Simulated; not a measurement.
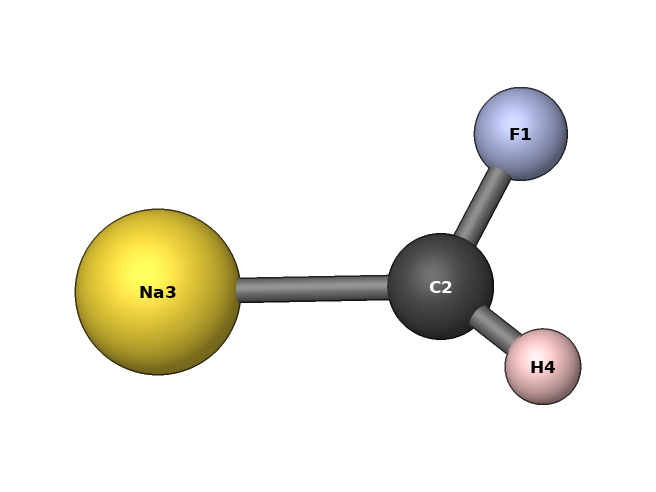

The questions are on Mulliken charges. The species is neutral and a spin doublet. The geometry was computed by an optimisation with PBE0-D4/def2-TZVP. No frequency run is at hand to confirm it as a minimum. Method: UKS PBE0-D4/def2-TZVP.

List the Mulliken charges.

```
atom  value (e)
  F1      −0.23
  C2      −0.52
 Na3       0.68
  H4       0.07
```

Mulliken values depend strongly on the basis set and can even reverse the polarity of a bond.

The PBE0-D4/def2-TZVP run behind this (4 atoms in its input) took 13 s (wall time) on 2 threads of Arm Neoverse V2. The host was shared, so the time is rough. The program was a development build.
